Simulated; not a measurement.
# LiF (001) on Pd(100): work function and capacitance

Wanted: Δφ, ε and EOT of LiF (001) on Pd(100).

Program: an electronic-structure code. Level of theory: plane-wave DFT, PBE-D3(BJ), built-in PAW. Results are calculated unless marked as measured.

## (1) Set-up

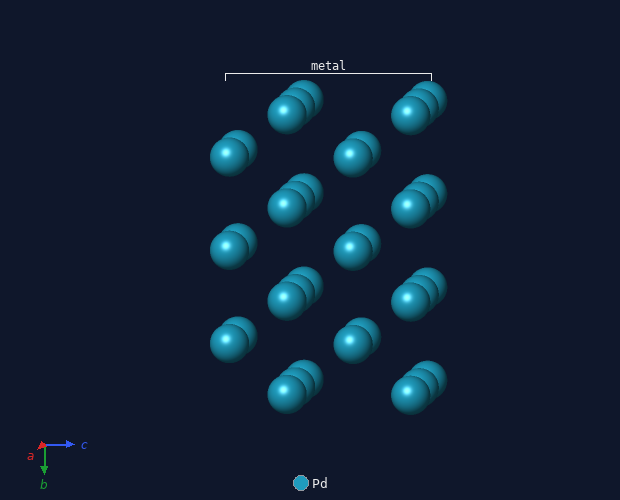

The starting structure, seen from the side, with the c axis across the page (palladium blue). 2×3×1 cells are drawn. Some periodic images of atoms are drawn too.

The cell holds 4 atoms: 4 Pd. Cell: a = 2.850 Å, b = 2.850 Å, c = 23.672 Å, α = 90.0°, β = 90.0°, γ = 90.0°. Vacuum lies along c.

## (2) The bare metal

The metal alone, strained to the film's lattice, gives the work function from which the change is counted. The dipole correction removes the false field that a one-sided slab makes across the periodic vacuum, so each face gets a flat vacuum level of its own.

input.yaml reads:

```yaml
crystal:
  lattice:
    - [2.84964033, 0.0, 0.0]
    - [0.0, 2.84964033, 0.0]
    - [0.0, 0.0, 23.6722648962]
  atoms:
    - { symbol: Pd, position: [0.5, 0.5, 0.3801917577] }
    - { symbol: Pd, position: [0.0, 0.0, 0.4600639192] }
    - { symbol: Pd, position: [0.5, 0.5, 0.5399360808] }
    - { symbol: Pd, position: [0.0, 0.0, 0.6198082423] }
kpoints:
  mp_grid: { grid: [12, 12, 1] }
hamiltonian:
  xc: pbe
  dispersion: d3bj
scf:
  occupations: { method: fermi_dirac, width: 0.1 }
  convergence: { dr2_threshold: 1.0e-09 }
efield:
  axis: 3
  dipole_correction: true
  ramp_position: 0.97
  ramp_width: 0.06
relax:
  f_tol: 0.01
  max_steps: 90
  constraints: [{ sites: [0, 1] }]
output:
  write_potential: true
  write_density: true
  volumetric_format: npy
```

Started as:

```
> dft run input.yaml --threads 4 --pin off --max-ram 8192MiB --backend cpu --events-out ev --progress --plain --runs-dir out
```

Numbers of over 12 decimals in the logs are rounded to 6 here.

Log:

```text
Engine: dft, x86_64-unknown-linux-gnu
Pseudopotentials: kind: paw
Pseudopotential: Pd, paw, valence charge 18, recommended cutoff 420 eV (normal), Pd.paw
Functional definition: PBE
  parameter kappa = 0.804
  parameter beta = 0.066725
  exchange = pbe_x(kappa = kappa, mu = beta*pi^2/3)
  correlation = pbe_c(beta = beta)
Crystal: 4 atoms, lattice volume = 192.229 Å³
Basis set: ecut = 420 eV, 3739 PW (Γ), exchange–correlation on 40×40×320 points (8 copies of the dense FFT grid, shifted against one another)
Bands: 44, of which v1, the nominal top of the filled ones, is band 36 counted from 1 (35 counted from 0)
Symmetry: 8 space group operations
k-points: 28 of 144
Non-local potential: Pd, projectors of the file, l = 0: 2, l = 1: 2, l = 2: 2, l = 3: 1
PAW form: soft (Blöchl's): semilocal exchange-correlation on the pseudo side does not see the compensation charge
PAW one-centre angular grid: Pd, 590 points (default); XC on 64 Gauss nodes
Initial density: superposition of atomic densities (neutral atoms: chi_scale 0, normalization atom), corrected by the library's trained network
Initial wavefunctions: pseudopotential atomic-orbital guess
Functional: x = pbe(κ = 0.804, μ = 0.219515), c = pbe(β = 0.066725)
SCF iter   1: F=—  HF=-27891.767950 eV  |F-HF|=—  |Δ(HF+E_count)|=         —  Δρ=7.31e-3  dr2=5.34e-1  ethr=1.77e-3  p=0.000 e·Å  D=1.71e-13 V/Å  ΔV_dip=-0.00 eV  dr2_dipole=7.36e-9  V_vac-E_F(+/−)=4.77/4.77 eV  ⟨swp⟩=8.5  Hψ=5462  notcnv=0  defer=12
efield: sawtooth ramp at fractional position 0.9700 (set: `efield.ramp_position`, or a place that a band, a saddle search or an elastic batch's reference lends), width 0.0600; the density the first Hamiltonian is built on has a dipole p = 0.000 e·Å; the dipole correction subtracts the counter field D = 1.71e-13 V/Å, which shifts the + side's vacuum level by -0.00 eV against the − side's; the planar-averaged density in the ramp window peaks in size at 7.9e-6 e/Å³
preconditioner: auto → LDOS  [metal: Δε(μ)=0.009 eV  Ē_g=6.727 eV  σ=0.100 eV  W_gap=0.02  n_scr=36 (ndim 8)  ℏωp=16.9 eV  f_vac=0.622  D(μ)=8.42/eV (n_scr^D=72)  β→1.0]
SCF iter   2: F=—  HF=-27891.756738 eV  |F-HF|=—  |Δ(HF+E_count)|=   1.12e-2  Δρ=5.75e-3  dr2=9.53e-2  ethr=7.42e-4  p=-0.000 e·Å  D=-3.59e-5 V/Å  ΔV_dip=0.00 eV  dr2_dipole=1.88e-8  V_vac-E_F(+/−)=5.06/5.06 eV  ⟨swp⟩=2.7  Hψ=1636  notcnv=0  defer=36
SCF iter   3: F=—  HF=-27891.751225 eV  |F-HF|=—  |Δ(HF+E_count)|=   5.51e-3  Δρ=2.08e-3  dr2=5.76e-2  ethr=1.32e-4  p=-0.000 e·Å  D=-1.80e-6 V/Å  ΔV_dip=0.00 eV  dr2_dipole=7.12e-11  V_vac-E_F(+/−)=4.98/4.98 eV  ⟨swp⟩=2.0  Hψ=1926  notcnv=0  defer=36
SCF iter   4: F=—  HF=-27891.748643 eV  |F-HF|=—  |Δ(HF+E_count)|=   2.58e-3  Δρ=8.76e-4  dr2=1.85e-3  ethr=8.00e-5  p=0.000 e·Å  D=6.23e-7 V/Å  ΔV_dip=-0.00 eV  dr2_dipole=1.10e-10  V_vac-E_F(+/−)=5.04/5.04 eV  ⟨swp⟩=1.6  Hψ=1228  notcnv=0  defer=36
SCF iter   5: F=—  HF=-27891.748830 eV  |F-HF|=—  |Δ(HF+E_count)|=   1.88e-4  Δρ=2.73e-4  dr2=1.11e-4  ethr=2.58e-6  p=0.000 e·Å  D=2.00e-6 V/Å  ΔV_dip=-0.00 eV  dr2_dipole=9.37e-13  V_vac-E_F(+/−)=5.05/5.05 eV  ⟨swp⟩=2.1  Hψ=1710  notcnv=0  defer=36
SCF iter   6: F=—  HF=-27891.748955 eV  |F-HF|=—  |Δ(HF+E_count)|=   1.25e-4  Δρ=4.11e-5  dr2=4.89e-6  ethr=1.54e-7  p=0.000 e·Å  D=8.73e-7 V/Å  ΔV_dip=-0.00 eV  dr2_dipole=7.00e-11  V_vac-E_F(+/−)=5.04/5.04 eV  ⟨swp⟩=2.0  Hψ=1781  notcnv=0  defer=36
SCF iter   7: F=—  HF=-27891.749023 eV  |F-HF|=—  |Δ(HF+E_count)|=   6.86e-5  Δρ=1.52e-5  dr2=7.18e-7  ethr=6.79e-9  p=0.000 e·Å  D=1.26e-7 V/Å  ΔV_dip=-0.00 eV  dr2_dipole=3.52e-12  V_vac-E_F(+/−)=5.04/5.04 eV  ⟨swp⟩=2.1  Hψ=1870  notcnv=0  defer=36
SCF iter   8: F=—  HF=-27891.749023 eV  |F-HF|=—  |Δ(HF+E_count)|=   3.31e-7  Δρ=8.12e-6  dr2=2.19e-7  ethr=9.97e-10  p=0.000 e·Å  D=1.39e-7 V/Å  ΔV_dip=-0.00 eV  dr2_dipole=1.51e-13  V_vac-E_F(+/−)=5.04/5.04 eV  ⟨swp⟩=2.1  Hψ=1781  notcnv=0  defer=36
SCF iter   9: F=—  HF=-27891.749023 eV  |F-HF|=—  |Δ(HF+E_count)|=   2.10e-8  Δρ=2.37e-6  dr2=1.37e-8  ethr=3.04e-10  p=0.000 e·Å  D=1.58e-8 V/Å  ΔV_dip=-0.00 eV  dr2_dipole=6.49e-16  V_vac-E_F(+/−)=5.04/5.04 eV  ⟨swp⟩=2.4  Hψ=1846  notcnv=0  defer=36
SCF iter  10: F=-27891.749024 eV  HF=-27891.749023 eV  |F-HF|=1.44e-8  |Δ(HF+E_count)|=   3.05e-8  Δρ=6.81e-7  dr2=8.70e-10  ethr=1.39e-12  p=-0.000 e·Å  D=-5.06e-10 V/Å  ΔV_dip=0.00 eV  dr2_dipole=6.36e-15  V_vac-E_F(+/−)=5.04/5.04 eV  ⟨swp⟩=6.3  Hψ=8463  notcnv=0
SCF 1 converged in 10 iterations: F = -27891.749024 eV  dr2 = 8.70e-10
  greatest PAW one-centre occupation: 0.999 electrons in one spin orbital (limit 2), on the Pd atom at site 0 (counted from 0), in its partial waves of l = 0
relax step   1: F+E_penalty+E_count = -27891.74902351 eV  Δ(F+E_penalty+E_count) = +0.000e0 eV  max|allowed force component| = 2.376e-1 eV/Å  Δτ_max = 0.0000 Å  (10 SCF iters, accepted)
Initial density: handed on by an earlier stage of this run
Initial wavefunctions: those handed on with the density
iter 1 solved again at ethr=1.15e-3 eV; its pass at ethr=3.10e-3 eV (dr2=8.25e-1 eV) is discarded
SCF iter   1: F=—  HF=-27891.803799 eV  |F-HF|=—  |Δ(HF+E_count)|=         —  Δρ=1.15e-2  dr2=7.60e-1  ethr=1.15e-3  p=-0.000 e·Å  D=-1.65e-8 V/Å  ΔV_dip=0.00 eV  dr2_dipole=1.47e-1  V_vac-E_F(+/−)=4.98/4.98 eV  ⟨swp⟩=1.0  Hψ=4630  notcnv=0  defer=36
efield: sawtooth ramp at fractional position 0.9700 (set: `efield.ramp_position`, or a place that a band, a saddle search or an elastic batch's reference lends), width 0.0600; the density the first Hamiltonian is built on has a dipole p = -0.000 e·Å; the dipole correction subtracts the counter field D = -1.65e-8 V/Å, which shifts the + side's vacuum level by +0.00 eV against the − side's; the planar-averaged density in the ramp window peaks in size at 3.6e-6 e/Å³
preconditioner: auto → LDOS  [metal: Δε(μ)=0.008 eV  Ē_g=6.873 eV  σ=0.100 eV  W_gap=0.02  n_scr=36 (ndim 8)  ℏωp=16.9 eV  f_vac=0.626  D(μ)=7.60/eV (n_scr^D=64)  β→1.0]
SCF iter   2: F=—  HF=-27891.794128 eV  |F-HF|=—  |Δ(HF+E_count)|=   9.67e-3  Δρ=6.24e-3  dr2=2.37e-1  ethr=1.06e-3  p=-0.011 e·Å  D=-1.06e-2 V/Å  ΔV_dip=0.25 eV  dr2_dipole=4.74e-2  V_vac-E_F(+/−)=5.28/5.03 eV  ⟨swp⟩=2.4  Hψ=1975  notcnv=0  defer=36
SCF iter   3: F=—  HF=-27891.763443 eV  |F-HF|=—  |Δ(HF+E_count)|=   3.07e-2  Δρ=2.84e-3  dr2=3.49e-2  ethr=3.29e-4  p=0.001 e·Å  D=1.37e-3 V/Å  ΔV_dip=-0.03 eV  dr2_dipole=2.83e-3  V_vac-E_F(+/−)=4.99/5.02 eV  ⟨swp⟩=2.3  Hψ=2011  notcnv=0  defer=36
[...]
SCF iter  11: F=—  HF=-27891.759460 eV  |F-HF|=—  |Δ(HF+E_count)|=   5.49e-8  Δρ=1.13e-6  dr2=4.59e-9  ethr=1.87e-11  p=0.000 e·Å  D=6.60e-5 V/Å  ΔV_dip=-0.00 eV  dr2_dipole=1.62e-11  V_vac-E_F(+/−)=5.03/5.03 eV  ⟨swp⟩=2.2  Hψ=1697  notcnv=0  defer=36
SCF iter  12: F=—  HF=-27891.759460 eV  |F-HF|=—  |Δ(HF+E_count)|=   1.12e-8  Δρ=5.31e-7  dr2=1.03e-9  ethr=6.38e-12  p=0.000 e·Å  D=6.60e-5 V/Å  ΔV_dip=-0.00 eV  dr2_dipole=2.12e-11  V_vac-E_F(+/−)=5.03/5.03 eV  ⟨swp⟩=2.3  Hψ=1703  notcnv=0  defer=36
SCF iter  13: F=-27891.759460 eV  HF=-27891.759460 eV  |F-HF|=1.71e-9  |Δ(HF+E_count)|=   2.03e-9  Δρ=1.92e-7  dr2=1.51e-10  ethr=1.39e-12  p=0.000 e·Å  D=6.60e-5 V/Å  ΔV_dip=-0.00 eV  dr2_dipole=6.21e-12  V_vac-E_F(+/−)=5.03/5.03 eV  ⟨swp⟩=7.3  Hψ=6547  notcnv=0
SCF 2 converged in 13 iterations: F = -27891.759460 eV  dr2 = 1.51e-10
  greatest PAW one-centre occupation: 0.999 electrons in one spin orbital (limit 2), on the Pd atom at site 3 (counted from 0), in its partial waves of l = 0
relax step   2: F+E_penalty+E_count = -27891.75945974 eV  Δ(F+E_penalty+E_count) = -1.044e-2 eV  max|allowed force component| = 1.214e-1 eV/Å  Δτ_max = 0.1437 Å  (13 SCF iters, accepted)
SCF iter   1: F=—  HF=-27891.765043 eV  |F-HF|=—  |Δ(HF+E_count)|=         —  Δρ=2.76e-3  dr2=2.80e-2  ethr=8.79e-4  p=0.000 e·Å  D=6.58e-5 V/Å  ΔV_dip=-0.00 eV  dr2_dipole=3.61e-3  V_vac-E_F(+/−)=5.04/5.04 eV  ⟨swp⟩=3.9  Hψ=2534  notcnv=0  defer=36
efield: sawtooth ramp at fractional position 0.9700 (set: `efield.ramp_position`, or a place that a band, a saddle search or an elastic batch's reference lends), width 0.0600; the density the first Hamiltonian is built on has a dipole p = 0.000 e·Å; the dipole correction subtracts the counter field D = 6.58e-5 V/Å, which shifts the + side's vacuum level by -0.00 eV against the − side's; the planar-averaged density in the ramp window peaks in size at 2.3e-6 e/Å³
preconditioner: auto → LDOS  [metal: Δε(μ)=0.011 eV  Ē_g=6.913 eV  σ=0.100 eV  W_gap=0.03  n_scr=36 (ndim 8)  ℏωp=16.9 eV  f_vac=0.626  D(μ)=7.98/eV (n_scr^D=72)  β→1.0]
SCF iter   2: F=—  HF=-27891.764860 eV  |F-HF|=—  |Δ(HF+E_count)|=   1.82e-4  Δρ=1.77e-3  dr2=1.91e-2  ethr=3.89e-5  p=0.003 e·Å  D=3.20e-3 V/Å  ΔV_dip=-0.08 eV  dr2_dipole=3.70e-3  V_vac-E_F(+/−)=4.96/5.04 eV  ⟨swp⟩=2.0  Hψ=2206  notcnv=0  defer=36
SCF iter   3: F=—  HF=-27891.762131 eV  |F-HF|=—  |Δ(HF+E_count)|=   2.73e-3  Δρ=6.10e-4  dr2=2.37e-3  ethr=2.65e-5  p=0.000 e·Å  D=6.09e-5 V/Å  ΔV_dip=-0.00 eV  dr2_dipole=4.04e-4  V_vac-E_F(+/−)=5.03/5.04 eV  ⟨swp⟩=2.0  Hψ=1871  notcnv=0  defer=36
SCF iter   4: F=—  HF=-27891.761986 eV  |F-HF|=—  |Δ(HF+E_count)|=   1.46e-4  Δρ=2.83e-4  dr2=2.01e-4  ethr=3.29e-6  p=0.000 e·Å  D=1.26e-5 V/Å  ΔV_dip=-0.00 eV  dr2_dipole=5.97e-6  V_vac-E_F(+/−)=5.03/5.03 eV  ⟨swp⟩=2.0  Hψ=1719  notcnv=0  defer=36
SCF iter   5: F=—  HF=-27891.761941 eV  |F-HF|=—  |Δ(HF+E_count)|=   4.42e-5  Δρ=4.81e-5  dr2=8.63e-6  ethr=2.79e-7  p=0.000 e·Å  D=5.68e-5 V/Å  ΔV_dip=-0.00 eV  dr2_dipole=2.35e-6  V_vac-E_F(+/−)=5.03/5.03 eV  ⟨swp⟩=2.7  Hψ=2204  notcnv=0  defer=36
SCF iter   6: F=—  HF=-27891.762017 eV  |F-HF|=—  |Δ(HF+E_count)|=   7.57e-5  Δρ=2.10e-5  dr2=1.60e-6  ethr=1.20e-8  p=0.000 e·Å  D=3.76e-5 V/Å  ΔV_dip=-0.00 eV  dr2_dipole=1.95e-7  V_vac-E_F(+/−)=5.03/5.03 eV  ⟨swp⟩=1.7  Hψ=1504  notcnv=0  defer=36
SCF iter   7: F=—  HF=-27891.762011 eV  |F-HF|=—  |Δ(HF+E_count)|=   5.74e-6  Δρ=1.07e-5  dr2=4.85e-7  ethr=2.23e-9  p=0.000 e·Å  D=4.63e-5 V/Å  ΔV_dip=-0.00 eV  dr2_dipole=2.77e-9  V_vac-E_F(+/−)=5.03/5.03 eV  ⟨swp⟩=1.4  Hψ=1238  notcnv=0  defer=36
SCF iter   8: F=—  HF=-27891.762011 eV  |F-HF|=—  |Δ(HF+E_count)|=   1.22e-7  Δρ=4.44e-6  dr2=9.67e-8  ethr=6.74e-10  p=0.000 e·Å  D=5.40e-5 V/Å  ΔV_dip=-0.00 eV  dr2_dipole=1.14e-9  V_vac-E_F(+/−)=5.03/5.03 eV  ⟨swp⟩=1.1  Hψ=1204  notcnv=0  defer=36
SCF iter   9: F=—  HF=-27891.762012 eV  |F-HF|=—  |Δ(HF+E_count)|=   1.46e-7  Δρ=1.45e-6  dr2=1.20e-8  ethr=1.34e-10  p=0.000 e·Å  D=5.46e-5 V/Å  ΔV_dip=-0.00 eV  dr2_dipole=7.03e-10  V_vac-E_F(+/−)=5.03/5.03 eV  ⟨swp⟩=2.1  Hψ=1548  notcnv=0  defer=36
SCF iter  10: F=—  HF=-27891.762012 eV  |F-HF|=—  |Δ(HF+E_count)|=   2.72e-8  Δρ=6.05e-7  dr2=1.11e-9  ethr=1.66e-11  p=0.000 e·Å  D=5.32e-5 V/Å  ΔV_dip=-0.00 eV  dr2_dipole=5.92e-14  V_vac-E_F(+/−)=5.03/5.03 eV  ⟨swp⟩=2.1  Hψ=1667  notcnv=0  defer=36
SCF iter  11: F=-27891.762012 eV  HF=-27891.762012 eV  |F-HF|=1.40e-9  |Δ(HF+E_count)|=   6.91e-9  Δρ=2.68e-7  dr2=4.58e-10  ethr=1.39e-12  p=0.000 e·Å  D=5.28e-5 V/Å  ΔV_dip=-0.00 eV  dr2_dipole=4.74e-13  V_vac-E_F(+/−)=5.03/5.03 eV  ⟨swp⟩=7.9  Hψ=6802  notcnv=0
SCF 3 converged in 11 iterations: F = -27891.762012 eV  dr2 = 4.58e-10
relax step   3: F+E_penalty+E_count = -27891.76201165 eV  Δ(F+E_penalty+E_count) = -2.552e-3 eV  max|allowed force component| = 3.230e-3 eV/Å  Δτ_max = 0.0419 Å  (11 SCF iters, accepted)
NSCF: frozen V_eff on 28 k-points
the band table was solved once a step of the walk had ended and its energy, with any forces and stress, was formed, with the checks that follow a solve (6762 applications of the Hamiltonian). They found nothing against the state; the energy, forces and stress were not computed again (output.eigenvalues in the input reference)
SCF converged after 11 iterations
Free energy (F): -27891.762012 eV
Harris-Foulkes:  -27891.762012 eV  (|F-HF|=1.40e-9)
Internal energy: -27891.507946 eV  (E = F + TS)
E sigma→0 (E₀):  -27891.634979 eV
Entropy (-TS):   -0.254066 eV (-63.517 meV/atom)
Fermi energy:    2.595857 eV
Dipole field:    D = 0.000052 V/Å  (p = 0.000055 e·Å, saw-weighted, corrected)
Work function:   Φ+ = 5.0311 eV   Φ− = 5.0323 eV
Levels:          The Fermi level and band energies are counted from a zero that moves with the ramp; work functions are not
--- Per-component energies (eV) ---
  E_band       = -1760.483281
  E_kinetic    = 2052.394754
  E_local      = -116605.443112  (includes V_loc(G=0)·N_el)
  E_nonlocal   = 871.060285
  E_hartree    = 57041.560559
  E_xc         = -671.263181
  E_vxc        = -841.626364  (∫ρ·V_xc dr)
  E_paw        = -15002.429394  (= ΣΔE_a)
  E_vpaw       = -1319.988096  (= ΣTr[D̂ρ^β])
  E_aug_tail   = 0.000807  (compensation charges beyond the density's cutoff)
  E_efield     = 0.000000  (sawtooth field / dipole correction)
  E_vefield    = 0.000146  (∫n·V_field dr)
  E_ewald      = 44424.424314
  E_disp       = -1.812978  (pairwise vdW)
  E_smearing   = -0.254066  (= −TS)
  E_closure    = -0.000000  (closes the sum)
  Σ components = -27891.762012   (vs F -27891.762012, Δ=0.00e0)
--- Forces (eV/Å), atoms counted from 1 ---
  atom   1  Pd     0.00000000     0.00000000     0.23049949
  atom   2  Pd     0.00000000     0.00000000    -0.23382270
  atom   3  Pd     0.00000000     0.00000000     0.00009575
  atom   4  Pd     0.00000000     0.00000000     0.00322954
  max |Σ_I F_I| component: 2.09e-6 eV/Å
--- Band table (eV; the first three rows and the last of 28) ---
  k-point 0: bands = [... 32 lower, 1.9499, 1.9499, 2.0107, 2.3253, 2.5529, 2.6770, 2.6770, 4.0909, ... 4 higher]
  k-point 1: bands = [... 32 lower, 1.7808, 2.1037, 2.1083, 2.2254, 2.5083, 2.5329, 2.7180, 4.3931, ... 4 higher]
  k-point 2: bands = [... 32 lower, 1.6551, 1.7187, 2.0777, 2.0935, 2.5177, 2.7359, 2.8891, 5.0759, ... 4 higher]
  k-point 27: bands = [... 32 lower, 2.5762, 2.6085, 2.9555, 3.0029, 6.6127, 6.6127, 9.1672, 9.1672, ... 4 higher]
--- Relaxed structure (3 steps of the walk, 3 accepted, 0 SCFs on fresh bases) ---
  F+E_penalty+E_count = -27891.76201165 eV   max|allowed force component| = 3.230e-3 eV/Å
  atoms:
    - { symbol: Pd, position: [0.5, 0.5, 0.380192] }
    - { symbol: Pd, position: [0.0, 0.0, 0.460064] }
    - { symbol: Pd, position: [0.5, 0.5, 0.537648] }
    - { symbol: Pd, position: [0, 0.0, 0.615507] }
```

Elapsed: 18 s, on 4 threads of Intel Xeon at 2.70GHz, shared host; peak memory 0.59 GiB; 64 s of CPU time.

Step by step:

| step | energy less that of the first step (eV) | largest force component (eV/Å) |
| --- | --- | --- |
| 1 | 0.0000 | 0.2376 |
| 2 | -0.0104 | 0.1214 |
| 3 | -0.0130 | 0.0032 |

Forces are held to the 8 operations that the run works with; a distortion that breaks them can't arise in this run.

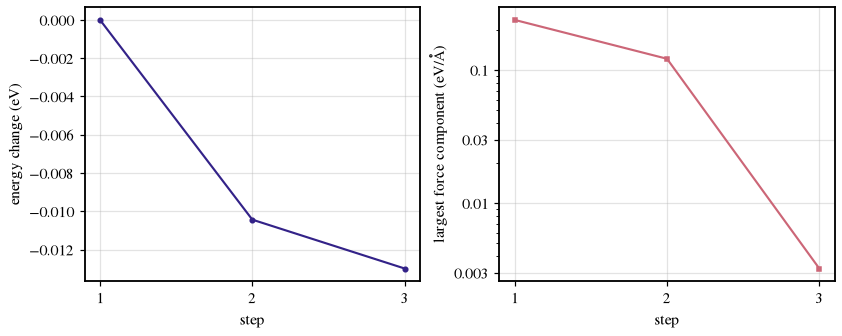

Energy and largest force along the relaxation.

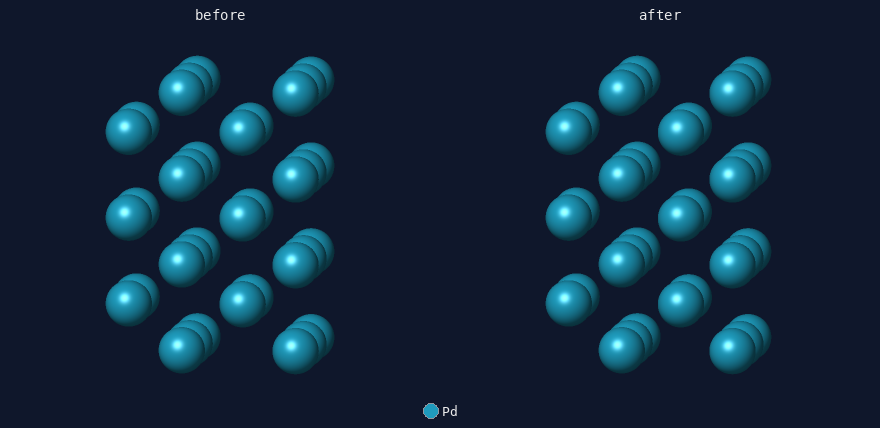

The structure before and after the relaxation, drawn at the same scale.

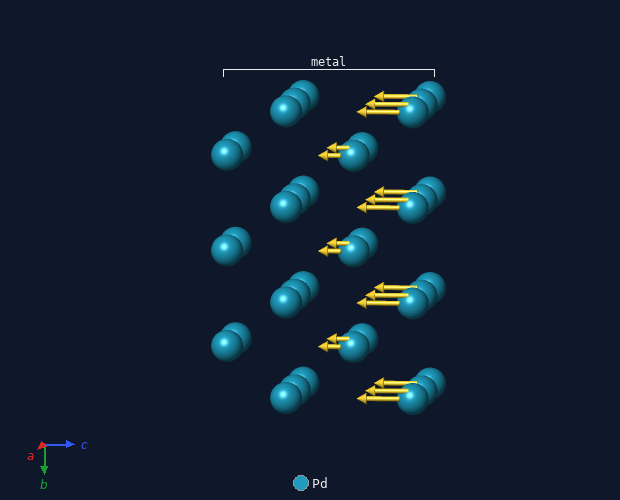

Displacements in the relaxation, exaggerated; the longest in the cell stands for 0.10 Å. 2×3×1 cells are drawn. Some periodic images of atoms are drawn too.

The atoms that moved most (Å):

| atom | dx | dy | dz | length |
| --- | --- | --- | --- | --- |
| Pd4 | 0.000 | 0.000 | -0.102 | 0.102 |
| Pd3 | 0.000 | 0.000 | -0.054 | 0.054 |

Final coordinates:

```xyz
4
Lattice="2.8496 0.0000 0.0000 0.0000 2.8496 0.0000 0.0000 0.0000 23.6723" Properties=species:S:1:pos:R:3
Pd    1.4248    1.4248    9.0000
Pd    0.0000    0.0000   10.8908
Pd    1.4248    1.4248   12.7274
Pd    0.0000    0.0000   14.5704
```

Numbers from this step:

- energy at zero smearing: -27891.6350 eV
- work function, upper face: 5.031 eV
- dipole along the normal: 5.51e-5 e·Å

Running mean over 1.891 and then 2.015 Å of the planar mean; the ramp of the sawtooth is left out. Table of electron's electrostatic potential energy less the Fermi level by z:

| z (Å) | electron's electrostatic potential energy less the Fermi level (eV) |
| --- | --- |
| 3 | 5.03 |
| 4 | 5.03 |
| 5 | 5.03 |
| 6 | 4.94 |
| 7 | 3.65 |
| 8 | -1.31 |
| 9 | -6.40 |
| 10 | -7.86 |
| 11 | -8.21 |
| 12 | -8.39 |
| 13 | -8.31 |
| 14 | -7.89 |
| 15 | -4.65 |
| 16 | 1.16 |
| 17 | 4.57 |
| 18 | 5.00 |
| 19 | 5.03 |
| 20 | 5.03 |

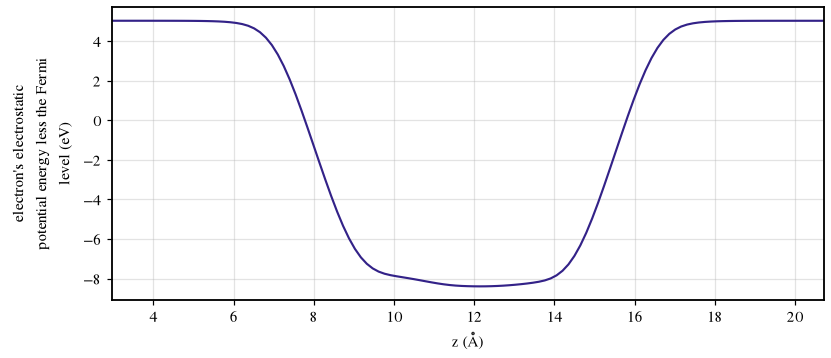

Electron's electrostatic potential energy less the Fermi level against z.

The relaxation took 3 steps and lowered the energy by 0.013 eV; the largest force on the free atoms ends at 0.0032 eV/Å.

The work function of the upper face is 5.03 eV.

(Continued in part 2 of 5.)

[Logs are printed without paths, hosts, clocks, repeated set-up lines and the standing remarks that a program may print on its own settings, such as how far it seeks lower states.]

[Hosts, paths, dates, database ids (printed as entryN), source tags and the programs' standing remarks are cut or masked in the printed files.]

[Maps of the electrostatic potential energy from the program leave out the sawtooth potential of an applied field or a dipole correction, so their vacuum need not be flat; planar profiles and work functions include it.]
